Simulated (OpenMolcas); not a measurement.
**C5H12Si (SMILES C=C[Si](C)(C)C): a chain of runs**

We compute a series of 8 runs (UHF/6-31G*, CASSCF(2,2)/6-31G*, CASPT2(2,2)/6-31G*, CASPT2[IPEA 0](2,2)/6-31G*, SC-NEVPT2(2,2)/6-31G*, PC-NEVPT2(2,2)/6-31G*, MC-PDFT[tPBE](2,2)/6-31G*, MC-PDFT[ftPBE](2,2)/6-31G*) of C5H12Si. 

The results are computed with OpenMolcas 26.06.

**1. The structure to begin with**

C5H12Si has 18 atoms, charge 0, and is taken as a singlet. As SMILES, `C=C[Si](C)(C)C`. The C4–H12 distance was set to 2.405 Å, away from the relaxed value. At this shape a bond of the SMILES string is far longer than usual.

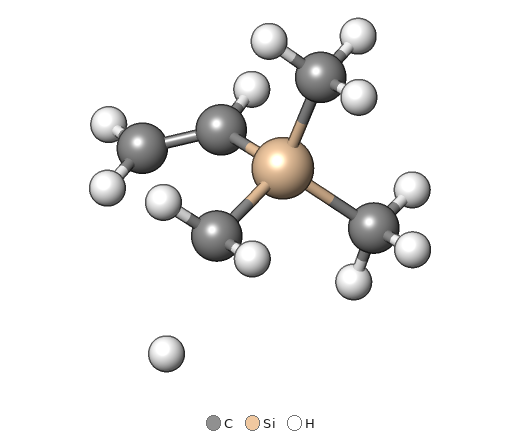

Viewed from a chosen angle; carbon grey, silicon light orange, hydrogen white.

**2. A single-point energy at UHF/6-31G(d) (RICD fitting, spherical functions) (run 1)**

The input, coord.xyz:

```xyz
18

C     -2.098279     0.697586     0.498109
C     -1.234809     1.299896    -0.315241
Si     0.615201     1.356426    -0.054241
C      1.058961     0.441166     1.518279
C      1.156511     3.147786     0.069329
C      1.460321     0.555986    -1.524741
H     -3.168649     0.688106     0.308999
H     -1.773039     0.181876     1.397759
H     -1.643799     1.795086    -1.197491
H      0.583731     0.893166     2.392649
H      2.140241     0.465526     1.678979
H      0.389440    -1.865980     1.413780
H      0.687101     3.641756     0.923719
H      2.240961     3.222256     0.189239
H      0.882181     3.704786    -0.830641
H      1.172751    -0.494134    -1.619111
H      1.191031     1.061016    -2.456331
H      2.548351     0.601126    -1.424071
```

The input, step1.inp:

```
* C5H12Si Hartree-Fock

&GATEWAY
  BasLib=$CurrDir
  Coord=coord.xyz
  Basis=6-31Gs
  Group=NoSym
  RICD

&SEWARD

&SCF
  UHF
  Scramble=0.25
  PrOrbitals=0
```

The basis set 6-31G* is read from a file made from the Basis Set Exchange's data (not shown).

On the command line:

```bash
$ export MOLCAS_MEM=1860
$ pymolcas step1.inp > step1.log
```

The program printed:

```text
--- Start Module: gateway ---
[...]
--- Stop Module: gateway /rc=_RC_ALL_IS_WELL_ ---
--- Start Module: seward ---
[...]
      Basis functions          112
--- Stop Module: seward /rc=_RC_ALL_IS_WELL_ ---
--- Start Module: scf ---
[...]
       Convergence after  26 Iterations
[...]
::    Total SCF energy                               -485.1131479402
[...]
      Total spin, S                                     0.5708303062
[...]
      Total electronic charge=   56.000000
      Total            charge=   -0.000000
[...]
      Dipole Moment (debye):
      Origin of the operator (angstrom)=    0.2660    1.2557    0.0221
                   X=  1.6393E-01               Y=  7.3154E-01               Z=  8.8926E-02           Total=  7.5494E-01
      Quadrupole Moment (debye*angstrom):
[...]
--- Stop Module: scf /rc=_RC_ALL_IS_WELL_ ---
[...]
```

Run time: 7.5 s. Hardware: 1 thread of AMD EPYC 9R45 (Zen 5), shared host; peak memory 0.088 GiB.

**3. The energy at CASSCF(2,2)/6-31G(d) (RICD fitting, spherical functions) (run 2)**

coord.xyz is that of step 2.

The input, step2.input:

```
>>> EXPORT MOLCAS_PRINT=2

&gateway
  baslib = $CurrDir
  coord = coord.xyz
  basis = 6-31Gs
  group = NoSym
  ricd

&seward

&rasscf
  fileorb = $CurrDir/step1.UnaOrb
  spin = 1
  nactel = 2 0 0
  inactive = 27
  ras2 = 2
  orblisting = Nothing
```

The basis set 6-31G* is read from a file made from the Basis Set Exchange's data (not shown).

On the command line:

```bash
$ export MOLCAS_MEM=1860
$ pymolcas step2.input > step2.log
```

The program printed:

```text
--- Start Module: gateway ---
[...]
--- Stop Module: gateway /rc=_RC_ALL_IS_WELL_ ---
--- Start Module: seward ---
[...]
      Basis functions          112
--- Stop Module: seward /rc=_RC_ALL_IS_WELL_ ---
--- Start Module: rasscf ---
[...]
      Number of active orbitals                  2
[...]
      Spin quantum number                      0.0
[...]
      Active orbitals                            2
[...]
      Number of CSFs                             3
[...]
      Number of root(s) required                 1
[...]
      Convergence after 11 iterations
[...]
      printout of CI-coefficients larger than  0.05 for root  1
      energy=    -485.125572
      conf/sym  11     Coeff  Weight
             1  20  -0.89140 0.79459
             3  02   0.45322 0.20541
      Natural orbitals and occupation numbers for root  1
      sym 1:   1.589188   0.410812
      ************************************************************************************************************************
      *                                                    Final results                                                     *
[...]
::    RASSCF root number  1 Total energy:   -485.12557204
[...]
      Total electronic charge=   56.000000
      Total            charge=   -0.000000
[...]
      Dipole Moment (debye):
      Origin of the operator (angstrom)=    0.2660    1.2557    0.0221
                   X=  1.9923E-01               Y=  8.7619E-01               Z=  8.4071E-02           Total=  9.0248E-01
      Quadrupole Moment (debye*angstrom):
[...]
--- Stop Module: rasscf /rc=_RC_ALL_IS_WELL_ ---
[...]
```

Wall time 4.5 s (1 thread of AMD EPYC 9R45 (Zen 5), shared host); peak memory 0.094 GiB.

Runs 3 to 5 aren't shown in full; the table further down has their settings and results.

**4. The energy at PC-NEVPT2(2,2)/6-31G(d) (RICD fitting, spherical functions) (run 6)**

coord.xyz is that of step 3.

The input, step6.inp:

```
&gateway
  baslib
  $CurrDir
  coord
  coord.xyz
  basis
  6-31Gs
  group
  NoSym
  ricd

&seward

&rasscf
  fileorb
  $CurrDir/step2.RasOrb
  spin
  1
  nactel
  2 0 0
  inactive
  27
  ras2
  2
  orblisting
  Nothing

&caspt2
  pc-nevpt2
  frozen
  10
```

The basis set 6-31G* is read from a file made from the Basis Set Exchange's data (not shown).

On the command line:

```bash
$ export MOLCAS_MEM=1860
$ pymolcas step6.inp > step6.log
```

The program printed:

```text
--- Start Module: gateway ---
[...]
--- Stop Module: gateway /rc=_RC_ALL_IS_WELL_ ---
[...]
      Basis functions          112
[...]
--- Start Module: rasscf ---
[...]
      Number of active orbitals                  2
[...]
      Spin quantum number                      0.0
[...]
      Active orbitals                            2
[...]
      Number of CSFs                             3
[...]
      Number of root(s) required                 1
[...]
      Convergence after  4 iterations
[...]
      printout of CI-coefficients larger than  0.05 for root  1
      energy=    -485.125572
      conf/sym  11     Coeff  Weight
             1  20  -0.89140 0.79459
             3  02   0.45322 0.20541
      Natural orbitals and occupation numbers for root  1
      sym 1:   1.589189   0.410811
      ************************************************************************************************************************
      *                                                    Final results                                                     *
[...]
::    RASSCF root number  1 Total energy:   -485.12557204
[...]
      Total electronic charge=   56.000000
      Total            charge=   -0.000000
[...]
      Dipole Moment (debye):
      Origin of the operator (angstrom)=    0.2660    1.2557    0.0221
                   X=  1.9925E-01               Y=  8.7621E-01               Z=  8.4073E-02           Total=  9.0250E-01
      Quadrupole Moment (debye*angstrom):
[...]
--- Stop Module: rasscf /rc=_RC_ALL_IS_WELL_ ---
[...]
--- Start Module: caspt2 ---
[...]
 ###    WARNING: User changed nr of frozen orbitals.                         ###
 ###############################################################################
[...]
      E2 (Variational):          -0.6982197040
[...]
      E2 (Variational):          -0.6981573052
      Total energy:            -485.8237293435
[...]
      Reference weight:           0.79607
[...]
::    PC-NEVPT2 Root  1     Total energy:   -485.82379174
[...]
--- Stop Module: caspt2 /rc=_RC_ALL_IS_WELL_ ---
[...]
```

Run time: 3.9 s. Hardware: 1 thread of AMD EPYC 9R45 (Zen 5), shared host; peak memory 0.096 GiB.

Run 7 isn't shown in full; the table further down has it.

**5. The energy at MC-PDFT[ftPBE](2,2)/6-31G(d) (RICD fitting, spherical functions) (run 8)**

coord.xyz is that of step 4.

The input, step8.input:

```
&GATEWAY
BasLib
$CurrDir
Coord
coord.xyz
Basis
6-31Gs
Group
NoSym
RICD
&SEWARD
&RASSCF
FileOrb
$CurrDir/step2.RasOrb
Spin
1
Nactel
2 0 0
Inactive
27
Ras2
2
OrbListing
Nothing
&MCPDFT
KSDFT
FT:PBE
```

The basis set 6-31G* is read from a file made from the Basis Set Exchange's data (not shown).

On the command line:

```bash
$ export MOLCAS_MEM=1860
$ pymolcas step8.input > step8.log
```

The program printed:

```text
--- Start Module: gateway ---
[...]
--- Stop Module: gateway /rc=_RC_ALL_IS_WELL_ ---
[...]
      Basis functions          112
[...]
--- Start Module: rasscf ---
[...]
      Number of active orbitals                  2
[...]
      Spin quantum number                      0.0
[...]
      Active orbitals                            2
[...]
      Number of CSFs                             3
[...]
      Number of root(s) required                 1
[...]
      Convergence after  4 iterations
[...]
      printout of CI-coefficients larger than  0.05 for root  1
      energy=    -485.125572
      conf/sym  11     Coeff  Weight
             1  20  -0.89140 0.79459
             3  02   0.45322 0.20541
      Natural orbitals and occupation numbers for root  1
      sym 1:   1.589189   0.410811
      ************************************************************************************************************************
      *                                                    Final results                                                     *
[...]
::    RASSCF root number  1 Total energy:   -485.12557204
[...]
      Total electronic charge=   56.000000
      Total            charge=   -0.000000
[...]
      Dipole Moment (debye):
      Origin of the operator (angstrom)=    0.2660    1.2557    0.0221
                   X=  1.9925E-01               Y=  8.7621E-01               Z=  8.4073E-02           Total=  9.0250E-01
      Quadrupole Moment (debye*angstrom):
[...]
--- Stop Module: rasscf /rc=_RC_ALL_IS_WELL_ ---
[...]
--- Start Module: mcpdft ---
[...]
 ###    WARNING: Deprecation warning: KSDF should be replaced                ###
 ###    with FUNC keyword                                                    ###
 ###############################################################################
[...]
::    MCPDFT root number  1 Total energy:   -486.75122265
--- Stop Module: mcpdft /rc=_RC_ALL_IS_WELL_ ---
[...]
```

Wall time 5.1 s (1 thread of AMD EPYC 9R45 (Zen 5), shared host); peak memory 0.095 GiB.

**6. Overview of the runs**

| run | level | scramble | active rule | energy (Eh) | dipole moment (D) of the reference | wall time |
| --- | --- | --- | --- | --- | --- | --- |
| 1 | UHF/6-31G* (RICD fitting, spherical functions) | 0.25 | – | -485.113148 | 0.75 | 7.5 s |
| 2 | CASSCF(2,2)/6-31G* (RICD fitting, spherical functions) | – | uhf natural orbitals | -485.125572 | 0.90 | 4.5 s |
| 3 | CASPT2(2,2)/6-31G* (RICD fitting, spherical functions) | – | uhf natural orbitals | -485.825731 | 0.90 | 4.5 s |
| 4 | CASPT2[IPEA 0](2,2)/6-31G* (RICD fitting, spherical functions) | – | uhf natural orbitals | -485.827758 | 0.90 | 4.5 s |
| 5 | SC-NEVPT2(2,2)/6-31G* (RICD fitting, spherical functions) | – | uhf natural orbitals | -485.823729 | 0.90 | 3.9 s |
| 6 | PC-NEVPT2(2,2)/6-31G* (RICD fitting, spherical functions) | – | uhf natural orbitals | -485.823792 | 0.90 | 3.9 s |
| 7 | MC-PDFT[tPBE](2,2)/6-31G* (RICD fitting, spherical functions) | – | uhf natural orbitals | -486.591827 | 0.90 | 5.1 s |
| 8 | MC-PDFT[ftPBE](2,2)/6-31G* (RICD fitting, spherical functions) | – | uhf natural orbitals | -486.751223 | 0.90 | 5.1 s |

**7. Summary of results**

```
                                                         quantity          value
                  run 8, MC-PDFT[ftPBE](2,2)/6-31G*: total energy  -486.75122 Eh
run 8, MC-PDFT[ftPBE](2,2)/6-31G*: dipole moment (CASSCF density)         0.90 D
```

Below the UHF energy at the same shape and in the same basis (6-31G*): CASSCF(2,2) -12.4 mEh; CASPT2(2,2) -712.6 mEh; CASPT2[IPEA 0](2,2) -714.6 mEh; SC-NEVPT2(2,2) -710.6 mEh; PC-NEVPT2(2,2) -710.6 mEh. Active-space methods hold only the correlation inside their space unless a perturbation or CI step follows. Spin contamination of the reference: run 1 ⟨S²⟩ = 0.90. Where it is this large, the reference is a mixture of spin states, and values that rest on it are in doubt. All runs together took 39 s, the longest 7.5 s.
